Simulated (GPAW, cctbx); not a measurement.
# How far are the atoms of KZnF3 from free atoms?

Aim: compute the bonding part of the density of KZnF3, find which reflections carry it, and see how it biases an ordinary refinement.

The structure was built from the perovskite structure type, with a starting volume within about 10 % of a database entry's, and then relaxed; it need not be the stable form. All numbers below are calculated.

## Step 1: Find the equilibrium geometry

The density hangs on the geometry, so cell and atoms are relaxed first, with the symmetry held. The cutoff is set higher than for the density because stress converges slowly with plane waves.

Settings: GPAW 26.7.0, PBE, 900 eV, 4×4×4 k-points, Fermi–Dirac width 0.05 eV, BFGS to 0.03 eV/Å.

```text
cell
1.0
     4.132370920    0.000000000    0.000000000
     0.000000000    4.132370920    0.000000000
     0.000000000    0.000000000    4.132370920
K Zn F
1 1 3
Direct
0.000000000 0.000000000 0.000000000
0.500000000 0.500000000 0.500000000
0.000000000 0.500000000 0.500000000
0.500000000 0.000000000 0.500000000
0.500000000 0.500000000 0.000000000
```

```console
$ OMP_NUM_THREADS=1 mpirun -n 4 gpaw python run.py > gpaw.log
```

```text
BFGS:    0      -20.641524        0.135606
BFGS:    1      -20.640651        0.128957
BFGS:    2      -20.634740        0.014318
cell  4.0998 4.0998 4.0998  90.00 90.00 90.00
volume 68.913 A^3, largest force 0.000 eV/A, largest stress 0.17 GPa
```

After 2 steps the volume has changed by -2.3 % and the energy by +0.007 eV; the largest stress left is 0.17 GPa. It took 23 s on 4 cores of Arm Neoverse V1 (shared host), peak memory 0.81 GiB.

Relaxed structure: Pm-3m (no. 221), a = 4.0998 Å, b = 4.0998 Å, c = 4.0998 Å, α = 90.00°, β = 90.00°, γ = 90.00°.

| atom | mult. | x | y | z |
| --- | --- | --- | --- | --- |
| Zn1 | 1 | 1/2 | 1/2 | 1/2 |
| K1 | 1 | 0 | 0 | 0 |
| F1 | 3 | 0 | 1/2 | 1/2 |

## Step 2: The all-electron density

X-rays see the whole electron density, so the PAW density is rebuilt with its core regions. Subtracting spherical free atoms from the same code cancels the cores and leaves the deformation density Δρ, the part due to bonding.

Settings: PBE, 550 eV, 5×5×5 k-points, Fermi–Dirac width 0.05 eV; primitive cell of 5 atoms.

```console
$ OMP_NUM_THREADS=1 mpirun -n 4 gpaw python run.py > gpaw.log
```

```text
|iter:   1|       0s |  -21.876742 | -0.11 |       |
|iter:   2|       0s |  -21.503284 | -1.38 | -1.16 |
|iter:   3|       1s |  -20.359472 | -0.46 | -1.21 |
...
|iter:   9|       3s |  -20.356836c| -6.55 | -4.50c|
|iter:  10|       3s |  -20.356836c| -7.08 | -5.15c|
|iter:  11|       4s |  -20.356836c| -7.85c| -5.99c|
```

```text
grid (48, 48, 48)  electrons 76.000  moved by bonding 1.087 e
deformation density beyond 0.5 A of the nuclei: max 0.160, min -0.104 e/A^3
atom        x       y       z   Voronoi charge  moment
Zn1    0.5000  0.5000  0.5000      0.459       0.00
K 2    0.0000  0.0000  0.0000      0.175       0.00
F 3    0.0000  0.5000  0.5000     -0.211       0.00
F 4    0.5000  0.0000  0.5000     -0.211       0.00
F 5    0.5000  0.5000  0.0000     -0.211       0.00
mean inner potential of superposed free atoms 13.962 V
total magnetic moment 0.000 muB
```

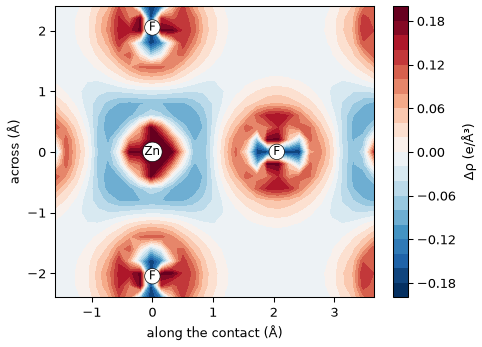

Deformation density in a plane through the shortest contact of the Zn atom at the origin; red gains electrons, blue loses them.

F gains most (-0.21 e) and Zn loses most (+0.46 e); F is the most electronegative element, but the order of the others doesn't follow electronegativity. Such charges fall far short of formal ones, since overlapping free atoms already put density on their neighbours. Along the shortest contact from the Zn atom at the map's origin, Zn–F at 2.05 Å, Δρ is -0.01 e/Å³ at the midpoint and highest, +0.11, 1.42 Å from Zn (points within 0.5 Å of a nucleus left out): little sits at the middle, as in a polar contact, whose build-up shifts to the more electronegative atom. At the midpoints of other shortest contacts it is -0.01 (K–F, 2.90 Å) and -0.03 (F–F, 2.90 Å) e/Å³. Point values carry grid noise of about 0.01 e/Å³. The run needed 11 iterations, 8.7 s.

## Step 3: Structure factors

The Fourier components of Δρ, added to those of the free atoms, give the static X-ray structure factors; the Mott–Bethe relation turns them into the Fourier components V of the potential that fast electrons feel.

```text
static structure factors of the conventional cell: F in electrons, V (Mott-Bethe) in volts
   h  k  l      d  |F| table  |F| free   |F| DFT   change   |V| free  |V| DFT  change %
   0  1  0  4.0998    19.068    19.032    19.036    0.004     1.083    1.078     -0.5
   0  1  1  2.8990    32.664    32.676    32.312   -0.364     4.094    4.298      5.0
   1  1  1  2.3670     9.056     9.019     9.667    0.648     2.602    2.360     -9.3
   0  2  0  2.0499    53.000    52.766    53.281    0.515     6.494    6.350     -2.2
   0  2  1  1.8335    15.505    15.321    15.503    0.182     1.046    1.005     -3.9
   1  2  1  1.6737    26.709    26.609    26.661    0.051     2.495    2.486     -0.4
   0  2  2  1.4495    42.459    42.323    42.460    0.137     4.706    4.687     -0.4
   1  2  2  1.3666    13.040    12.916    13.018    0.102     0.880    0.867     -1.4
   0  3  0  1.3666    13.040    12.916    13.019    0.103     0.880    0.867     -1.5
   0  3  1  1.2965    23.227    23.165    23.237    0.072     1.882    1.874     -0.4
   1  3  1  1.2361     2.852     2.943     2.827   -0.115     1.327    1.339      0.9
   2  2  2  1.1835    36.048    36.020    36.039    0.019     3.725    3.723     -0.0
   0  3  2  1.1371    11.056    11.003    11.056    0.054     0.774    0.769     -0.6
   1  3  2  1.0957    20.855    20.817    20.860    0.042     1.532    1.528     -0.2
```

The largest X-ray change is +0.65 e on 111, 7.2 % of |F|. For electrons V goes as (Z − F)/g², and among components above 0.1 V the largest relative change is this: |V| of 111 moves by -9.3 % (2.60 to 2.36 V) against +7.2 % in |F|. The tabulated Hartree–Fock atoms differ from the free DFT atoms by up to 0.23 e, so the choice of reference atom matters too.

## Step 4: How cheap can the run be?

Cutoff and k-mesh: one is changed at a time, to find what the result needs.

```csv
run,ΔF 111 (e),ΔF 020 (e),ΔF 011 (e),q(F) (e),moved (e),time
550 eV 5×5×5,+0.648,+0.515,-0.364,-0.211,1.087,8.7 s
250 eV 5×5×5,+0.281,+0.069,-0.291,-0.193,2.140,5.5 s
350 eV 5×5×5,+0.602,+0.457,-0.357,-0.207,1.198,6.7 s
750 eV 5×5×5,+0.650,+0.517,-0.365,-0.212,1.083,11 s
550 eV 2×2×2,+0.651,+0.517,-0.366,-0.212,1.090,7.1 s
550 eV 3×3×3,+0.648,+0.515,-0.365,-0.211,1.088,7 s
```

Within 0.01 e of the base on all three: 550 eV 3×3×3, 550 eV 2×2×2 and 750 eV 5×5×5. The largest error, 0.446 e, comes with 250 eV 5×5×5. The moved charge is off by up to 97 % among these runs. Times are from shared hosts.

## Step 5: Refining ordinary atoms against data with bonding

Routine crystallography fits spherical atoms. To see the bias, intensities are simulated from tabulated atoms plus the DFT change ΔF, so that bonding alone can misfit (4552 reflections of the full sphere, merged to the counts below, to 0.4 Å, 0.5 % proportional noise plus counting noise, assumed isotropic U as listed, Δρ smeared by the mean U) and refined with cctbx over different ranges.

```csv
range,data,R1,GooF,U Zn1 (true 0.0048),U K1 (true 0.0056),U F1 (true 0.0069),largest shift (Å),"Δρ max, min (e/Å³)"
all data,152,0.0041,2.11,0.0048,0.0056,0.0069,0.0000,"0.25, -0.17"
"low resolution, d > 0.84",23,0.0048,4.86,0.0048,0.0058,0.0067,0.0000,"0.12, -0.08"
"high order, d < 0.75",120,0.0033,1.06,0.0048,0.0056,0.0068,0.0000,"0.11, -0.21"
"occupancies free, d > 0.7",38,0.0036,2.69,0.0048,0.0057,0.0081,0.0000,"0.05, -0.11"
```

With all data GooF is 2.11, so the misfit of spherical atoms stands above the noise; the top residual peak lies 0.00 Å from F and 2.05 Å from Zn, on the atom. No U is off by more than 3 s.u. at low resolution. Symmetry fixes every coordinate, so the shifts are zero by construction. With Zn1 held at 1 and the scale free, the other occupancies refine to K1 1.000(0.003) and F1 1.027(0.004), on sites that are all full: they absorb part of the misfit, and only ratios to the fixed site mean anything.

## Step 6: Answer

Bonding moves 1.09 e in the primitive cell of KZnF3 and changes the structure factors of the conventional cell in the table above by at most 0.65 e (111, 7.2 %). The shortest bond, Zn–F, has Δρ = -0.01 e/Å³ at its midpoint, low for a shared bond; with the charge transfer this is a polar contact. Within 0.01 e of the base on all three: 550 eV 3×3×3, 550 eV 2×2×2 and 750 eV 5×5×5. The largest error, 0.446 e, comes with 250 eV 5×5×5. The moved charge is off by up to 97 % among these runs. With all data GooF is 2.11, so the misfit of spherical atoms stands above the noise. Limits: static density, frozen cores, no spin–orbit coupling.

[Outputs are excerpts: Python notices, other lines and further rows are left out; steps that failed or that the build refused (PBEsol, TPSS) are not shown.]

[Logs are printed without paths, hosts, clocks, repeated set-up lines and the standing remarks that a program may print on its own settings, such as how far it seeks lower states.]
